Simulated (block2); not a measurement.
# DMRG/STO-3G run of HBr (SMILES Br)

What is the vertical singlet–triplet gap of HBr at DMRG/STO-3G? The job is set up through a Python script.

The results are computed with block2 0.5.4.

4 further runs of the same task are left out: 1 that didn't finish, 3 set aside as unsound or not needed.

### 1 The system as given

HBr has 2 atoms, charge 0, and is taken as a singlet. As SMILES, `Br`. The shape is that of a GFN2-xTB optimisation.

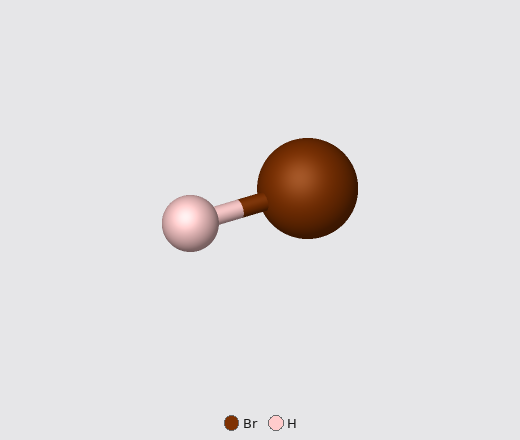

The structure, seen from a chosen angle (bromine brown, hydrogen pink).

### 2 The energy at DMRG/STO-3G

dmrg.py

```python
import numpy as np
from pyscf import cc, dft, gto, lo, mcscf, mp, scf
from pyblock2._pyscf.ao2mo import integrals as itg
from pyblock2.driver.core import DMRGDriver, SymmetryTypes
from scipy.stats import linregress

mol = gto.M(atom="""
Br    -0.594900     0.214950    -0.300840
H      0.594900    -0.214950     0.300840
""", basis="sto-3g", verbose=3, max_memory=2000)
print("basis functions         : %d" % (mol.nao))
mf = scf.RHF(mol)
mf.conv_tol = 1e-10
mf.max_cycle = 200
mf.kernel()
if not mf.converged:
    mf = mf.newton().run(mf.mo_coeff, mf.mo_occ)
print(f"reference energy        : {mf.e_tot:.10f}")
ref = mf
pt = mp.MP2(ref, frozen=9).run()
mycc = cc.CCSD(ref, frozen=9)
mycc.max_cycle = 150
mycc.kernel()
print(f"E(MP2)                  : {pt.e_tot:.10f}")
if mycc.converged:
    print("CCSD total energy       : %.10f" % (mycc.e_tot))
    print("CCSD(T) total energy    : %.10f" % (mycc.e_tot + mycc.ccsd_t()))
    print("T1                      : %.4f" % (mycc.get_t1_diagnostic()))
ks = dft.RKS(mol, xc="tpssh").set(conv_tol=1e-9, verbose=3).run()
if ks.converged:
    print("E(TPSSh)                : %.8f" % (ks.e_tot))
ks = dft.RKS(mol, xc="hse06").set(conv_tol=1e-9, verbose=3).run()
if ks.converged:
    print(f"E(HSE06)                : {ks.e_tot:.8f}")
ks = dft.RKS(mol, xc="revpbe").set(conv_tol=1e-9, verbose=3).run()
if ks.converged:
    print("E(revPBE)               : %.8f" % (ks.e_tot))
mo = mf.mo_coeff.copy()
for a, b in ((9, 18), (18, 19)):
    if b - a > 1:
        mo[:, a:b] = lo.Boys(mol, mo[:, a:b]).kernel()
mf.mo_coeff = mo
ncas, n_elec, spin, ecore, h1e, g2e, orb_sym = itg.get_rhf_integrals(mf, ncore=9, ncas=10, pg_symm=False, g2e_symm=8)
driver = DMRGDriver(scratch="./tmp", symm_type=SymmetryTypes.SU2, stack_mem=1500 << 20, n_threads=1)
driver.initialize_system(n_sites=ncas, n_elec=n_elec, spin=spin, orb_sym=orb_sym)
mpo = driver.get_qc_mpo(h1e=h1e, g2e=g2e, ecore=ecore, iprint=0)
occs = np.array([1.7] * 9 + [0.3] * 1)
ket = driver.get_random_mps(tag="GS", bond_dim=50, nroots=1, occs=occs)
bond_dims = [50] * 4 + [75] * 3 + [100] * 3
noises = [0.0001] * 4 + [0.0001] * 3 + [1e-05] * 3 + [0]
thrds = [1e-07] * 10
e = driver.dmrg(mpo, ket, n_sweeps=16, tol=1e-06, bond_dims=bond_dims, noises=noises, thrds=thrds, iprint=2)
ms, dws, es = driver.get_dmrg_results()
print("max discarded weight    : %.3e" % (dws[-1]))
print(f"final energy            : {e:.10f}")
dm1 = driver.get_1pdm(ket)
print("natural occupations     :", np.round(np.linalg.eigvalsh(dm1)[::-1], 5).tolist())
c_act = mf.mo_coeff[:, 9:19]
dm_ao = c_act @ dm1 @ c_act.T + 2 * mf.mo_coeff[:, :9] @ mf.mo_coeff[:, :9].T
print("dipole moment (debye)   :", np.round(scf.hf.dip_moment(mol, dm_ao, verbose=0), 4).tolist())
print(f"largest bipartite entropy: {max(driver.get_bipartite_entanglement(ket)):.4f}")
csf, coef = driver.get_csf_coefficients(ket, cutoff=0.05, iprint=1)
print("leading coefficient squared: %.4f" % (np.max(np.abs(coef)) ** 2))
ket = driver.adjust_mps(ket, dot=2)[0]
back = [90, 75, 60, 45]
driver.dmrg(mpo, ket, n_sweeps=4 * len(back), tol=0, bond_dims=[m for m in back for _ in range(4)], noises=[0] * (4 * len(back)), thrds=[1e-9] * (4 * len(back)), iprint=1)
ms, dws, es = driver.get_dmrg_results()
ms, dws, es = ms[3::4], dws[3::4], np.array(es)[3::4, 0]
fit = linregress(dws, es)
print("bond dimensions         :", np.round(ms, 1).tolist())
print("discarded weights       :", np.round(dws, 12).tolist())
print("E(M)                    :", np.round(es, 9).tolist())
print(f"extrapolated energy     : {fit.intercept:.8f}")
print("extrapolation error     : %.3e" % (abs(fit.intercept - es.min()) / 5))
ci = mcscf.CASCI(mf, 10, (9, 9))
ci.fix_spin_(ss=0)
ci.fcisolver.conv_tol = 1e-10
ci.fcisolver.max_cycle = 200
ci.kernel()
print(f"FCI energy              : {ci.e_tot:.10f}")
```

The run is started by

```bash
$ python dmrg.py
```

Output:

```text
basis functions         : 19
converged SCF energy = -2545.22812156353
reference energy        : -2545.2281215635
E(RMP2) = -2545.24132224349  E_corr = -0.0132006799608181
E(SCS-RMP2) = -2545.24396237948  E_corr = -0.0158408159529817
E(CCSD) = -2545.247733272218  E_corr = -0.01961170868839647
E(MP2)                  : -2545.2413222435
CCSD total energy       : -2545.2477332722
CCSD(T) correction = 3.75434730577573e-20
CCSD(T) total energy    : -2545.2477332722
T1                      : 0.0025
converged SCF energy = -2546.56211873814
E(TPSSh)                : -2546.56211874
converged SCF energy = -2546.35342413834
E(HSE06)                : -2546.35342414
converged SCF energy = -2546.35200850885
E(revPBE)               : -2546.35200851
Environment initialization | Nsites =    10 | Center =     0
 INIT-R <-- Site =    7 ..  Bmem =   200 B Rmem =   200 B T = 0.00
 INIT-R <-- Site =    6 ..  Bmem = 5.25 KB Rmem = 2.28 KB T = 0.00
 INIT-R <-- Site =    5 ..  Bmem = 29.8 KB Rmem = 8.79 KB T = 0.00
 INIT-R <-- Site =    4 ..  Bmem =  114 KB Rmem = 27.8 KB T = 0.00
 INIT-R <-- Site =    3 ..  Bmem =  345 KB Rmem = 71.3 KB T = 0.00
 INIT-R <-- Site =    2 ..  Bmem =  464 KB Rmem = 81.8 KB T = 0.00
 INIT-R <-- Site =    1 ..  Bmem =  512 KB Rmem = 82.2 KB T = 0.00
 INIT-R <-- Site =    0 ..  Bmem =  529 KB Rmem = 74.8 KB T = 0.00
Time init sweep =        0.008 | MaxBmem =  529 KB | MaxRmem = 74.8 KB
 | Tread = 0.000 | Twrite = 0.001 | Tfpread = 0.000 | Tfpwrite = 0.000 | data = 349 KB | cpsd = 267 KB | Tasync = 0.000

[... 3 lines left out ...]
 --> Site =    2-   3 .. Mmps =    4 Ndav =   1 E =  -2545.2477197427 Error = 0.00e+00 FLOPS = 3.29e+08 Tdav = 0.00 T = 0.00
[... 18 lines left out ...]
 <-- Site =    5-   6 .. Mmps =   11 Ndav =   1 E =  -2545.2477205129 Error = 2.66e-21 FLOPS = 2.89e+08 Tdav = 0.00 T = 0.00
[... 18 lines left out ...]
 --> Site =    4-   5 .. Mmps =   13 Ndav =   1 E =  -2545.2477332369 Error = 9.25e-23 FLOPS = 3.55e+08 Tdav = 0.00 T = 0.00
[... 18 lines left out ...]
 <-- Site =    3-   4 .. Mmps =   13 Ndav =   1 E =  -2545.2477332369 Error = 3.16e-23 FLOPS = 3.20e+08 Tdav = 0.00 T = 0.00
[... 18 lines left out ...]
 --> Site =    6-   7 .. Mmps =   14 Ndav =   1 E =  -2545.2477332369 Error = 3.49e-22 FLOPS = 1.92e+08 Tdav = 0.00 T = 0.00
[... 18 lines left out ...]
 <-- Site =    1-   2 .. Mmps =   13 Ndav =   1 E =  -2545.2477332369 Error = 2.20e-21 FLOPS = 1.89e+08 Tdav = 0.00 T = 0.00
[... 18 lines left out ...]
 --> Site =    8-   9 .. Mmps =    8 Ndav =   1 E =  -2545.2477332369 Error = 5.33e-21 FLOPS = 7.08e+07 Tdav = 0.00 T = 0.00
[... 27 lines left out ...]
 --> Site =    0-   1 .. Mmps =    3 Ndav =   1 E =  -2545.2477332369 Error = 0.00e+00 FLOPS = 8.43e+07 Tdav = 0.00 T = 0.00
[... 18 lines left out ...]
 <-- Site =    7-   8 .. Mmps =    6 Ndav =   1 E =  -2545.2477332369 Error = 0.00e+00 FLOPS = 1.68e+08 Tdav = 0.00 T = 0.00
[... 18 lines left out ...]
 --> Site =    2-   3 .. Mmps =    5 Ndav =   1 E =  -2545.2477332369 Error = 2.67e-22 FLOPS = 2.52e+08 Tdav = 0.00 T = 0.00
 --> Site =    3-   4 .. Mmps =    6 Ndav =   1 E =  -2545.2477332369 Error = 8.75e-22 FLOPS = 2.97e+08 Tdav = 0.00 T = 0.00
 --> Site =    4-   5 .. Mmps =    7 Ndav =   1 E =  -2545.2477332369 Error = 3.47e-23 FLOPS = 3.24e+08 Tdav = 0.00 T = 0.00
 --> Site =    5-   6 .. Mmps =    7 Ndav =   1 E =  -2545.2477332369 Error = 5.02e-22 FLOPS = 2.43e+08 Tdav = 0.00 T = 0.00
 --> Site =    6-   7 .. Mmps =    5 Ndav =   1 E =  -2545.2477332369 Error = 3.60e-23 FLOPS = 1.39e+08 Tdav = 0.00 T = 0.00
 --> Site =    7-   8 .. Mmps =    6 Ndav =   1 E =  -2545.2477332369 Error = 6.89e-23 FLOPS = 4.95e+07 Tdav = 0.00 T = 0.00
 --> Site =    8-   9 .. Mmps =    5 Ndav =   1 E =  -2545.2477332369 Error = 8.46e-22 FLOPS = 1.94e+07 Tdav = 0.00 T = 0.00
[... 16 lines left out ...]
Sum of weights of included CSF =    0.995242584599107
[... 20 lines left out ...]
Sweep =    5 | Direction =  forward | Bond dimension =   75 | Noise =  0.00e+00 | Dav threshold =  1.00e-09
Time elapsed =      0.092 | E =   -2545.2477332380 | DE = 0.00e+00 | DW = 3.58177e-21

Sweep =    6 | Direction = backward | Bond dimension =   75 | Noise =  0.00e+00 | Dav threshold =  1.00e-09
Time elapsed =      0.107 | E =   -2545.2477332380 | DE = 2.84e-14 | DW = 6.17166e-21

Sweep =    7 | Direction =  forward | Bond dimension =   75 | Noise =  0.00e+00 | Dav threshold =  1.00e-09
Time elapsed =      0.122 | E =   -2545.2477332380 | DE = -5.68e-14 | DW = 7.32594e-21

Sweep =    8 | Direction = backward | Bond dimension =   60 | Noise =  0.00e+00 | Dav threshold =  1.00e-09
Time elapsed =      0.137 | E =   -2545.2477332380 | DE = 0.00e+00 | DW = 8.33855e-21

Sweep =    9 | Direction =  forward | Bond dimension =   60 | Noise =  0.00e+00 | Dav threshold =  1.00e-09
Time elapsed =      0.152 | E =   -2545.2477332380 | DE = 2.84e-14 | DW = 2.35964e-21

Sweep =   10 | Direction = backward | Bond dimension =   60 | Noise =  0.00e+00 | Dav threshold =  1.00e-09
Time elapsed =      0.167 | E =   -2545.2477332380 | DE = 2.84e-14 | DW = 1.83096e-21

Sweep =   11 | Direction =  forward | Bond dimension =   60 | Noise =  0.00e+00 | Dav threshold =  1.00e-09
Time elapsed =      0.182 | E =   -2545.2477332380 | DE = -5.68e-14 | DW = 4.64938e-21

Sweep =   12 | Direction = backward | Bond dimension =   45 | Noise =  0.00e+00 | Dav threshold =  1.00e-09
Time elapsed =      0.197 | E =   -2545.2477332380 | DE = 0.00e+00 | DW = 8.01552e-21

Sweep =   13 | Direction =  forward | Bond dimension =   45 | Noise =  0.00e+00 | Dav threshold =  1.00e-09
Time elapsed =      0.213 | E =   -2545.2477332380 | DE = 5.68e-14 | DW = 1.27255e-21

Sweep =   14 | Direction = backward | Bond dimension =   45 | Noise =  0.00e+00 | Dav threshold =  1.00e-09
Time elapsed =      0.228 | E =   -2545.2477332380 | DE = 0.00e+00 | DW = 5.18175e-21

Sweep =   15 | Direction =  forward | Bond dimension =   45 | Noise =  0.00e+00 | Dav threshold =  1.00e-09
Time elapsed =      0.243 | E =   -2545.2477332380 | DE = -5.68e-14 | DW = 3.52166e-21

bond dimensions         : [90, 75, 60, 45]
discarded weights       : [0.0, 0.0, 0.0, 0.0]
E(M)                    : [-2545.247733238, -2545.247733238, -2545.247733238, -2545.247733238]
extrapolated energy     : -2545.24773324
extrapolation error     : 0.000e+00
CASCI E = -2545.24773323871  E(CI) = -157.031011767840  S^2 = 0.0000000
FCI energy              : -2545.2477332387
```

Wall time 2.9 s (1 thread of Intel Xeon 6975P-C (Granite Rapids), shared host); peak memory 0.28 GiB.

### 3 The triplet: the energy at DMRG/STO-3G

mol.xyz

```xyz
2
BrH
Br    -0.594900     0.214950    -0.300840
H      0.594900    -0.214950     0.300840
```

run_dmrg.py

```python
import numpy as np
from pyscf import cc, dft, gto, mcscf, scf
from pyblock2._pyscf.ao2mo import integrals as itg
from pyblock2.driver.core import DMRGDriver, SymmetryTypes

geom = "mol.xyz"
mol = gto.M(
    atom=geom,
    basis="sto-3g",
    spin=2,
    verbose=3,
)
print("nao = %d" % (mol.nao))
mf = scf.ROHF(mol)
mf.conv_tol = 1e-10
mf.max_cycle = 200
mf.kernel()
if not mf.converged:
    mf = mf.newton().run(mf.mo_coeff, mf.mo_occ)
print(f"SCF energy = {mf.e_tot:.10f}")
# a few density functionals on the same geometry and basis
ks = dft.UKS(mol, xc="tpssh").set(conv_tol=1e-9, verbose=3).run(mf.make_rdm1())
if ks.converged:
    print("E(TPSSh) = %.8f" % (ks.e_tot))
ks = dft.UKS(mol, xc="hse06").set(conv_tol=1e-9, verbose=3).run(mf.make_rdm1())
if ks.converged:
    print("E(HSE06) = %.8f" % (ks.e_tot))
ks = dft.UKS(mol, xc="revpbe").set(conv_tol=1e-9, verbose=3).run(mf.make_rdm1())
if ks.converged:
    print(f"E(revPBE) = {ks.e_tot:.8f}")
# CCSD natural orbitals
occ_no, mo = mcscf.addons.make_natural_orbitals(cc.CCSD(mf.to_uhf(), frozen=9).run())
mf.mo_coeff = mo
ncas, n_elec, spin, ecore, h1e, g2e, orb_sym = itg.get_rhf_integrals(mf, ncore=9, ncas=10, pg_symm=False, g2e_symm=8)
drv = DMRGDriver(scratch="./tmp", symm_type=SymmetryTypes.SU2, stack_mem=1500 << 20, n_threads=1)
drv.initialize_system(n_sites=ncas, n_elec=n_elec, spin=spin, orb_sym=orb_sym)
mpo = drv.get_qc_mpo(h1e=h1e, g2e=g2e, ecore=ecore, iprint=0)
occs = np.array([1.8] * 8 + [1.0] * 2 + [0.2] * 0)
mps = drv.get_random_mps(tag="GS", bond_dim=75, nroots=1, occs=occs)
bond_dims = [75] * 3 + [100] * 4
noises = [0.0001] * 3 + [1e-05] * 4 + [0]
thrds = [1e-09] * 7
e = drv.dmrg(mpo, mps, n_sweeps=13, tol=1e-06, bond_dims=bond_dims, noises=noises, thrds=thrds, iprint=1)
ms, dws, es = drv.get_dmrg_results()
print("discarded weight = %.3e" % (dws[-1]))
print(f"final energy = {e:.10f}")
csf, coef = drv.get_csf_coefficients(mps, cutoff=0.05, iprint=1)
print("leading coefficient squared = %.4f" % (np.max(np.abs(coef)) ** 2))
# exact diagonalisation in the same space
ci = mcscf.CASCI(mf, 10, (10, 8))
ci.fix_spin_(ss=2)
ci.fcisolver.conv_tol = 1e-10
ci.fcisolver.max_cycle = 200
ci.kernel()
print("FCI energy = %.10f" % (ci.e_tot))
```

The run is started by

```bash
$ python run_dmrg.py
```

Output:

```text
nao = 19
converged SCF energy = -2544.90547456726
SCF energy = -2544.9054745673
converged SCF energy = -2546.22198398939  <S^2> = 2  2S+1 = 3
E(TPSSh) = -2546.22198399
converged SCF energy = -2546.00945035485  <S^2> = 2  2S+1 = 3
E(HSE06) = -2546.00945035
converged SCF energy = -2546.00735489451  <S^2> = 2  2S+1 = 3
E(revPBE) = -2546.00735489
E(UCCSD) = -2544.905478772812  E_corr = -4.205547916535296e-06

Sweep =    0 | Direction =  forward | Bond dimension =   75 | Noise =  1.00e-04 | Dav threshold =  1.00e-09
Time elapsed =      0.043 | E =   -2544.9054795336 | DW = 7.08262e-21

Sweep =    1 | Direction = backward | Bond dimension =   75 | Noise =  1.00e-04 | Dav threshold =  1.00e-09
Time elapsed =      0.064 | E =   -2544.9054797214 | DE = -1.88e-07 | DW = 2.18928e-21

Sweep =    2 | Direction =  forward | Bond dimension =   75 | Noise =  1.00e-04 | Dav threshold =  1.00e-09
Time elapsed =      0.086 | E =   -2544.9054797214 | DE = 0.00e+00 | DW = 9.91835e-21

Sweep =    3 | Direction = backward | Bond dimension =  100 | Noise =  1.00e-05 | Dav threshold =  1.00e-09
Time elapsed =      0.107 | E =   -2544.9054797214 | DE = -1.14e-13 | DW = 1.68141e-22

Sweep =    4 | Direction =  forward | Bond dimension =  100 | Noise =  1.00e-05 | Dav threshold =  1.00e-09
Time elapsed =      0.129 | E =   -2544.9054797214 | DE = -1.14e-13 | DW = 6.86338e-21

Sweep =    5 | Direction = backward | Bond dimension =  100 | Noise =  1.00e-05 | Dav threshold =  1.00e-09
Time elapsed =      0.151 | E =   -2544.9054797214 | DE = 5.68e-14 | DW = 3.56951e-22

Sweep =    6 | Direction =  forward | Bond dimension =  100 | Noise =  1.00e-05 | Dav threshold =  1.00e-09
Time elapsed =      0.172 | E =   -2544.9054797214 | DE = -1.14e-13 | DW = 7.23634e-21

Sweep =    7 | Direction = backward | Bond dimension =  100 | Noise =  0.00e+00 | Dav threshold =  1.00e-07
Time elapsed =      0.190 | E =   -2544.9054797214 | DE = 3.41e-13 | DW = 4.23516e-22

discarded weight = 4.235e-22
final energy = -2544.9054797214
DTRIE T =      0.000
Number of CSF =          1 (cutoff =      0.05)
Sum of weights of included CSF =    0.999998966877904

CSF          0 22222222--  =   -0.999999483438819
leading coefficient squared = 1.0000
CASCI E = -2544.90547972137  E(CI) = -331.093613793578  S^2 = 2.0000000
FCI energy = -2544.9054797214
```

Run time: 2.1 s. Hardware: 1 thread of Intel Xeon 6975P-C (Granite Rapids), shared host; peak memory 0.26 GiB.

### 4 Outcome

Level: DMRG/STO-3G, 9 core orbitals frozen.

| quantity | value |
| --- | --- |
| run 1, DMRG/STO-3G: total energy | -2545.24773 Eh |
| run 1, DMRG/STO-3G: dipole moment (of the density that the program reports) | 1.14 D |
| run 1, DMRG/STO-3G: T1 diagnostic of the CCSD step | 0.003 |
| triplet: total energy | -2544.90548 Eh |
| vertical energy of the triplet above the singlet | 9.313 eV |

What this shows: At this shape the triplet lies 9.31 eV (215 kcal/mol) above the singlet. In a minimal basis such a difference can be off by several eV, whatever the method.
